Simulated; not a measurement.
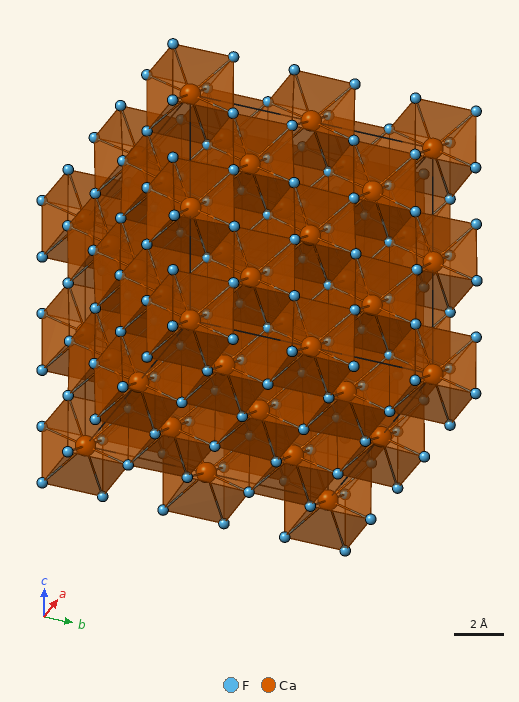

**Figure 1.** The structure (polyhedral view of the cell of the calculation, seen at an oblique angle; polyhedra are completed across the faces of the cell).

## Run report: Ca32F65 (charge +1), single-point calculation (part 1 of 2)

Ca32F65 (defect cell, 97 atoms in the cell, total charge +1), computed with DFT, HSE06, PAW, plane waves (unnamed code).

Input file:
```yaml
crystal:
  lattice:
    - [10.842676, 0.000000, 0.000000]
    - [0.000000, 10.842676, 0.000000]
    - [0.000000, 0.000000, 10.842676]
  atoms:
    - { symbol: F, position: [0.375229, 0.124922, 0.125342] }
    - { symbol: F, position: [0.375202, 0.124927, 0.625324] }
    - { symbol: F, position: [0.375206, 0.624929, 0.125303] }
    - { symbol: F, position: [0.295776, 0.624878, 0.625295] }
    - { symbol: F, position: [0.875196, 0.124929, 0.125343] }
    - { symbol: F, position: [0.875183, 0.124930, 0.625352] }
    - { symbol: F, position: [0.875189, 0.624928, 0.125316] }
    - { symbol: F, position: [0.875027, 0.624927, 0.625366] }
    - { symbol: F, position: [0.125456, 0.375116, 0.128044] }
    - { symbol: F, position: [0.124170, 0.374737, 0.629555] }
    - { symbol: F, position: [0.125461, 0.874736, 0.122610] }
    - { symbol: F, position: [0.124141, 0.875057, 0.621096] }
    - { symbol: F, position: [0.624945, 0.375113, 0.122656] }
    - { symbol: F, position: [0.626328, 0.374728, 0.621187] }
    - { symbol: F, position: [0.624956, 0.874727, 0.127974] }
    - { symbol: F, position: [0.626304, 0.875173, 0.629470] }
    - { symbol: F, position: [0.125437, 0.127649, 0.375518] }
    - { symbol: F, position: [0.125467, 0.122217, 0.875154] }
    - { symbol: F, position: [0.124158, 0.629147, 0.375212] }
    - { symbol: F, position: [0.124160, 0.620703, 0.875518] }
    - { symbol: F, position: [0.624978, 0.122262, 0.375516] }
    - { symbol: F, position: [0.624954, 0.127581, 0.875154] }
    - { symbol: F, position: [0.626311, 0.620794, 0.375142] }
    - { symbol: F, position: [0.626298, 0.629052, 0.875579] }
    - { symbol: F, position: [0.124511, 0.124927, 0.125351] }
    - { symbol: F, position: [0.124972, 0.124909, 0.625345] }
    - { symbol: F, position: [0.124993, 0.624910, 0.125345] }
    - { symbol: F, position: [0.115286, 0.624857, 0.625411] }
    - { symbol: F, position: [0.625845, 0.124912, 0.125344] }
    - { symbol: F, position: [0.625414, 0.124943, 0.625350] }
    - { symbol: F, position: [0.625396, 0.624931, 0.125330] }
    - { symbol: F, position: [0.633775, 0.624990, 0.625405] }
    - { symbol: F, position: [0.375342, 0.371233, 0.371663] }
    - { symbol: F, position: [0.375106, 0.370961, 0.879302] }
    - { symbol: F, position: [0.375136, 0.878891, 0.371383] }
    - { symbol: F, position: [0.375359, 0.878603, 0.879014] }
    - { symbol: F, position: [0.875443, 0.374196, 0.374603] }
    - { symbol: F, position: [0.874861, 0.374277, 0.875975] }
    - { symbol: F, position: [0.874885, 0.875542, 0.374694] }
    - { symbol: F, position: [0.875471, 0.875657, 0.876076] }
    - { symbol: F, position: [0.375203, 0.375126, 0.125425] }
    - { symbol: F, position: [0.375210, 0.379063, 0.625482] }
    - { symbol: F, position: [0.375193, 0.874728, 0.125258] }
    - { symbol: F, position: [0.375211, 0.870781, 0.625179] }
    - { symbol: F, position: [0.875193, 0.374621, 0.125297] }
    - { symbol: F, position: [0.875197, 0.374075, 0.625316] }
    - { symbol: F, position: [0.875215, 0.875236, 0.125345] }
    - { symbol: F, position: [0.875185, 0.875784, 0.625405] }
    - { symbol: F, position: [0.375196, 0.125001, 0.375517] }
    - { symbol: F, position: [0.375197, 0.124847, 0.875119] }
    - { symbol: F, position: [0.375209, 0.625071, 0.379457] }
    - { symbol: F, position: [0.375208, 0.624774, 0.871135] }
    - { symbol: F, position: [0.875196, 0.124889, 0.375008] }
    - { symbol: F, position: [0.875201, 0.124952, 0.875663] }
    - { symbol: F, position: [0.875196, 0.624868, 0.374487] }
    - { symbol: F, position: [0.875186, 0.624964, 0.876185] }
    - { symbol: F, position: [0.125847, 0.376935, 0.377325] }
    - { symbol: F, position: [0.120722, 0.367617, 0.882639] }
    - { symbol: F, position: [0.120751, 0.882227, 0.368038] }
    - { symbol: F, position: [0.125871, 0.872930, 0.873327] }
    - { symbol: F, position: [0.629602, 0.367802, 0.368194] }
    - { symbol: F, position: [0.624488, 0.376886, 0.873356] }
    - { symbol: F, position: [0.624525, 0.872950, 0.377300] }
    - { symbol: F, position: [0.629630, 0.882060, 0.882465] }
    - { symbol: F, position: [0.452112, 0.624954, 0.625307] }
    - { symbol: Ca, position: [0.000200, 0.000134, 0.000550] }
    - { symbol: Ca, position: [0.998704, 0.002646, 0.499713] }
    - { symbol: Ca, position: [0.998708, 0.499305, 0.003062] }
    - { symbol: Ca, position: [0.997364, 0.496149, 0.496569] }
    - { symbol: Ca, position: [0.500544, 0.003093, 0.003485] }
    - { symbol: Ca, position: [0.500844, 0.000162, 0.500916] }
    - { symbol: Ca, position: [0.500821, 0.500514, 0.000564] }
    - { symbol: Ca, position: [0.506392, 0.483254, 0.483662] }
    - { symbol: Ca, position: [0.249860, 0.246629, 0.003625] }
    - { symbol: Ca, position: [0.249596, 0.249767, 0.500958] }
    - { symbol: Ca, position: [0.249610, 0.749294, 0.000491] }
    - { symbol: Ca, position: [0.244162, 0.767013, 0.483246] }
    - { symbol: Ca, position: [0.750184, 0.249732, 0.000542] }
    - { symbol: Ca, position: [0.751654, 0.247194, 0.499698] }
    - { symbol: Ca, position: [0.751649, 0.750553, 0.003072] }
    - { symbol: Ca, position: [0.752854, 0.753561, 0.496709] }
    - { symbol: Ca, position: [0.249863, 0.003204, 0.247048] }
    - { symbol: Ca, position: [0.249612, 0.000073, 0.749702] }
    - { symbol: Ca, position: [0.249616, 0.500552, 0.250190] }
    - { symbol: Ca, position: [0.244121, 0.482828, 0.767432] }
    - { symbol: Ca, position: [0.750198, 0.000095, 0.250151] }
    - { symbol: Ca, position: [0.751637, 0.002671, 0.750966] }
    - { symbol: Ca, position: [0.751622, 0.499302, 0.247596] }
    - { symbol: Ca, position: [0.752855, 0.496273, 0.753995] }
    - { symbol: Ca, position: [0.000184, 0.249736, 0.250146] }
    - { symbol: Ca, position: [0.998721, 0.247193, 0.750955] }
    - { symbol: Ca, position: [0.998739, 0.750537, 0.247614] }
    - { symbol: Ca, position: [0.997356, 0.753705, 0.754121] }
    - { symbol: Ca, position: [0.500547, 0.246767, 0.247168] }
    - { symbol: Ca, position: [0.500822, 0.249691, 0.749747] }
    - { symbol: Ca, position: [0.500825, 0.749345, 0.250107] }
    - { symbol: Ca, position: [0.506422, 0.766599, 0.767012] }
  symmetry: { detect: false }
kpoints:
  mp_grid: { grid: [1, 1, 1], shift: [0.25, 0.25, 0.25] }
hamiltonian:
  xc: hse06
total_charge: 1
scf:
  occupations: { method: fermi_dirac, width: 0.01 }
output:
  forces: true
  eigenvalues: true
  populations: true
  charged_corrections: { epsilon: 6.8 }
  eigenstates: { kpoints: [[0.25, 0.25, 0.25]], e_range: [-6.0, 6.0], localisation: true }
```

Hardware: 1 × NVIDIA H100 80GB HBM3, 4 threads of AMD EPYC, 65 GiB of memory available, shared host.

Run as:
```bash
dft run in.yaml --threads 4 --pin off --max-ram 61750MiB --runs-dir r --events-out ev --progress --plain --backend cuda --devices 0, --max-vram 37GiB
```

Output:
```
Pseudopotentials: kind: paw
Functional definition: HSE06
  parameter a = 0.25
  parameter omega = 0.11/bohr
  exchange = pbe_x - a*pbe_x_sr(omega) + a*exact_x_sr(omega)
  correlation = pbe_c
Crystal: 97 atoms, lattice volume = 1274.704 Å³
Basis set: ecut = 420 eV, 24885 PW (Γ), exchange–correlation on 150×150×150 points (8 copies of the dense FFT grid, shifted against one another)
Bands: 484, of which v1, the nominal top of the filled ones, is band 387 counted from 1 (386 counted from 0)
Symmetry: 1 space group operations
k-points: 1
Non-local potential: F, projectors of the file, l = 0: 2, l = 1: 2, l = 2: 1
Non-local potential: Ca, projectors of the file, l = 0: 3, l = 1: 2, l = 2: 2
PAW form: soft (Blöchl's): semilocal exchange-correlation on the pseudo side does not see the compensation charge
PAW frozen core: F, regenerated for the run's functional, and the local potential with it (the file was generated under x = pbe(κ = 0.804, μ = 0.2195149727645171), c = pbe(β = 0.06672455060314922))
PAW frozen core: Ca, regenerated for the run's functional, and the local potential with it (the file was generated under x = pbe(κ = 0.804, μ = 0.2195149727645171), c = pbe(β = 0.06672455060314922))
PAW one-centre angular grid: F, 110 points (default); XC on 64 Gauss nodes
PAW one-centre angular grid: Ca, 110 points (default); XC on 64 Gauss nodes
Initial density: superposition of atomic densities (neutral atoms scaled as one to the charged cell's electrons: chi_scale 0, normalization atom), corrected by the library's trained network
Initial wavefunctions: pseudopotential atomic-orbital guess
Functional: x = pbe(κ = 0.804, μ = 0.2195149727645171), c = pbe(β = 0.06672455060314922), warm-up for x = pbe(κ = 0.804, μ = 0.2195149727645171) + 0.25 (exact − pbe) at short range (hse, ω = 0.20786987370883472 Å⁻¹), c = pbe(β = 0.06672455060314922); HSE06 as pw.x's `hse` composes it (authors' and Libxc's form: `xc: wpbeh`)
SCF iter   1: F=—  HF=-110882.379221 eV  |F-HF|=—  |Δ(HF+E_count)|=         —  Δρ=1.55e-2  dr2=3.47e0  ethr=1.77e-3  ⟨swp⟩=16.0  Hψ=2865  notcnv=0
preconditioner: auto → none  [insulator: Δε(μ)=2.483 eV  Ē_g=18.230 eV  σ=0.010 eV  W_gap=1.00  n_scr=340 (ndim 8)  ℏωp=27.7 eV  f_vac=0.111  D(μ)=0.00/eV (n_scr^D=0)]
SCF iter   2: F=—  HF=-110882.226736 eV  |F-HF|=—  |Δ(HF+E_count)|=   1.52e-1  Δρ=2.91e-2  dr2=1.06e1  ethr=4.48e-4  ⟨swp⟩=10.0  Hψ=1602  notcnv=0  recentre
SCF iter   3: F=—  HF=-110881.619013 eV  |F-HF|=—  |Δ(HF+E_count)|=   6.08e-1  Δρ=1.21e-2  dr2=1.67e0  ethr=4.48e-4  ⟨swp⟩=20.0  Hψ=1334  notcnv=0  defer=1
SCF iter   4: F=—  HF=-110881.265718 eV  |F-HF|=—  |Δ(HF+E_count)|=   3.53e-1  Δρ=5.45e-3  dr2=2.37e-1  ethr=2.15e-4  ⟨swp⟩=9.0  Hψ=1200  notcnv=0
SCF iter   5: F=—  HF=-110881.238989 eV  |F-HF|=—  |Δ(HF+E_count)|=   2.67e-2  Δρ=4.25e-3  dr2=1.64e-1  ethr=3.06e-5  ⟨swp⟩=15.0  Hψ=1578  notcnv=0  defer=5
SCF iter   6: F=—  HF=-110881.211089 eV  |F-HF|=—  |Δ(HF+E_count)|=   2.79e-2  Δρ=2.09e-3  dr2=5.78e-2  ethr=2.13e-5  ⟨swp⟩=6.0  Hψ=1052  notcnv=0  defer=3
SCF iter   7: F=—  HF=-110881.204946 eV  |F-HF|=—  |Δ(HF+E_count)|=   6.14e-3  Δρ=1.37e-3  dr2=2.34e-2  ethr=7.47e-6  ⟨swp⟩=9.0  Hψ=1222  notcnv=0  defer=3
iter 8 solved again at ethr=8.77e-8 eV; its pass at ethr=3.03e-6 eV (dr2=6.79e-4 eV) is discarded
SCF iter   8: F=—  HF=-110881.202856 eV  |F-HF|=—  |Δ(HF+E_count)|=   2.09e-3  Δρ=3.04e-4  dr2=7.16e-4  ethr=8.77e-8  ⟨swp⟩=7.0  Hψ=2025  notcnv=0  defer=3
SCF iter   9: F=-110881.202777 eV  HF=-110881.202786 eV  |F-HF|=8.63e-6  |Δ(HF+E_count)|=   7.03e-5  Δρ=1.05e-4  dr2=4.31e-5  ethr=8.77e-8  ⟨swp⟩=8.0  Hψ=947  notcnv=0  defer=2
SCF 1 stopped early in 9 iterations: F = -110881.202777 eV  dr2 = 4.31e-5
  greatest PAW one-centre occupation: 0.995 electrons in one spin orbital (limit 2), on the Ca atom at site 76 (counted from 0), in its partial waves of l = 0
Initial density: handed on by an earlier stage of this run
Initial wavefunctions: those handed on with the density
Functional: x = pbe(κ = 0.804, μ = 0.2195149727645171) + 0.25 (exact − pbe) at short range (hse, ω = 0.20786987370883472 Å⁻¹), c = pbe(β = 0.06672455060314922); HSE06 as pw.x's `hse` composes it (authors' and Libxc's form: `xc: wpbeh`)
Exchange kernel: α = 0.2500, screened, ω = 0.2079 Å⁻¹, Wigner–Seitz truncation, v(0) = 942.2727 eV·Å³, q-mesh 1×1×1, nearest image of the exchange supercell L = 10.84 Å, pair-density grid 54×54×54, without the augmentation charges, whose exchange is taken in its separable form (sized by the pseudopotential files, 75×75×75 at the most)
Frozen-core exchange: fock
SCF iter   1: F=—  HF=-110898.379533 eV  |F-HF|=—  |Δ(HF+E_count)|=         —  Δρ=1.11e-2  dr2=1.77e0  ethr=5.57e-8  ⟨swp⟩=17.0  Hψ=3088  notcnv=0
preconditioner: auto → none  [insulator: Δε(μ)=2.798 eV  Ē_g=21.439 eV  σ=0.010 eV  W_gap=1.00  n_scr=340 (ndim 8)  ℏωp=27.7 eV  f_vac=0.113  D(μ)=0.00/eV (n_scr^D=0)]
SCF iter   2: F=—  HF=-110897.899814 eV  |F-HF|=—  |Δ(HF+E_count)|=   4.80e-1  Δρ=6.96e-3  dr2=2.80e-1  ethr=5.57e-8  ⟨swp⟩=6.0  Hψ=2620  notcnv=0
SCF iter   3: F=—  HF=-110898.173140 eV  |F-HF|=—  |Δ(HF+E_count)|=   2.73e-1  Δρ=4.25e-3  dr2=1.82e-1  ethr=5.57e-8  ⟨swp⟩=6.0  Hψ=2289  notcnv=0
SCF iter   4: F=—  HF=-110898.128767 eV  |F-HF|=—  |Δ(HF+E_count)|=   4.44e-2  Δρ=1.66e-3  dr2=2.59e-2  ethr=5.57e-8  ⟨swp⟩=5.0  Hψ=2171  notcnv=0
SCF iter   5: F=—  HF=-110898.127438 eV  |F-HF|=—  |Δ(HF+E_count)|=   1.33e-3  Δρ=1.88e-3  dr2=4.22e-2  ethr=5.57e-8  ⟨swp⟩=6.0  Hψ=2004  notcnv=0
SCF iter   6: F=—  HF=-110898.121863 eV  |F-HF|=—  |Δ(HF+E_count)|=   5.58e-3  Δρ=8.25e-4  dr2=1.02e-2  ethr=5.57e-8  ⟨swp⟩=5.0  Hψ=1709  notcnv=0
SCF iter   7: F=—  HF=-110898.137547 eV  |F-HF|=—  |Δ(HF+E_count)|=   1.57e-2  Δρ=1.06e-3  dr2=1.18e-2  ethr=5.57e-8  ⟨swp⟩=7.0  Hψ=1995  notcnv=0
SCF iter   8: F=—  HF=-110898.135252 eV  |F-HF|=—  |Δ(HF+E_count)|=   2.29e-3  Δρ=3.52e-4  dr2=1.65e-3  ethr=5.57e-8  ⟨swp⟩=4.0  Hψ=1378  notcnv=0
SCF iter  12: F=—  HF=-110898.135471 eV  |F-HF|=—  |Δ(HF+E_count)|=   3.89e-4  Δρ=5.87e-5  dr2=2.22e-4  ethr=2.67e-9  ⟨swp⟩=8.0  Hψ=1651  notcnv=0
SCF iter  13: F=-110898.135710 eV  HF=-110898.135715 eV  |F-HF|=4.50e-6  |Δ(HF+E_count)|=   2.44e-4  Δρ=2.14e-5  dr2=5.30e-6  ethr=2.67e-9  ⟨swp⟩=9.0  Hψ=1460  notcnv=0
SCF 2 stopped early in 13 iterations: F = -110898.135710 eV  dr2 = 5.30e-6
  Residual-converged pass: ⟨swp⟩=3.0  Hψ=1091  notcnv=0  max |occ|·‖R‖ = 5.0e-6 eV (tolerance 6.7e-6 eV)  dr2=5.31e-6  dr2_onsite=2.73e-7  max |Δocc| = 0.0e0
  greatest PAW one-centre occupation: 0.996 electrons in one spin orbital (limit 2), on the Ca atom at site 84 (counted from 0), in its partial waves of l = 0
hybrid outer 1: dexx = +3.734e-1 eV, tail = 3.89e-4 eV
SCF iter   1: F=—  HF=-110898.135895 eV  |F-HF|=—  |Δ(HF+E_count)|=         —  Δρ=4.49e-5  dr2=7.43e-6  ethr=2.51e-7  ⟨swp⟩=17.0  Hψ=1469  notcnv=0
preconditioner: auto → none  [insulator: Δε(μ)=2.396 eV  Ē_g=21.267 eV  σ=0.010 eV  W_gap=1.00  n_scr=340 (ndim 8)  ℏωp=27.7 eV  f_vac=0.122  D(μ)=0.00/eV (n_scr^D=0)]
SCF iter   2: F=—  HF=-110898.135902 eV  |F-HF|=—  |Δ(HF+E_count)|=   6.89e-6  Δρ=3.03e-5  dr2=7.18e-6  ethr=8.96e-10  ⟨swp⟩=10.0  Hψ=1481  notcnv=0
SCF iter   3: F=—  HF=-110898.135902 eV  |F-HF|=—  |Δ(HF+E_count)|=   1.93e-7  Δρ=1.89e-5  dr2=1.43e-6  ethr=8.23e-10  ⟨swp⟩=8.0  Hψ=1071  notcnv=0  defer=5
SCF iter   4: F=—  HF=-110898.135902 eV  |F-HF|=—  |Δ(HF+E_count)|=   4.40e-7  Δρ=1.03e-5  dr2=9.18e-7  ethr=1.68e-10  ⟨swp⟩=8.0  Hψ=1159  notcnv=0  defer=9
SCF iter   5: F=—  HF=-110898.135902 eV  |F-HF|=—  |Δ(HF+E_count)|=   6.67e-8  Δρ=2.43e-6  dr2=3.20e-8  ethr=1.06e-10  ⟨swp⟩=8.0  Hψ=1111  notcnv=0  defer=8
SCF iter   6: F=-110898.135902 eV  HF=-110898.135902 eV  |F-HF|=1.28e-9  |Δ(HF+E_count)|=   5.54e-9  Δρ=8.70e-7  dr2=4.07e-9  ethr=5.18e-12 (applied; sched 3.88e-12)  ⟨swp⟩=7.0  Hψ=1197  notcnv=0  defer=24
SCF 3 converged in 6 iterations: F = -110898.135902 eV  dr2 = 4.07e-9
  Residual-converged pass: ⟨swp⟩=3.0  Hψ=875  notcnv=0  max |occ|·‖R‖ = 1.7e-6 eV (tolerance 1.8e-6 eV)  dr2=4.29e-9  dr2_onsite=5.95e-10  max |Δocc| = 0.0e0
hybrid outer 2: dexx = +5.545e-6 eV, tail = 1.06e-7 eV, Δε = 2.83e-3 eV (about 5.35e-5 eV left of the loop's levels), ΔF = 2.17e-2 eV/Å (tail 1.74e-3)
```

Run time: the HSE06 single point behind this (97 atoms in its input) took 71 s on one NVIDIA H100 GPU, with 4 threads of AMD EPYC 7R13. The machine was shared with other jobs. The unnamed code was a development build.
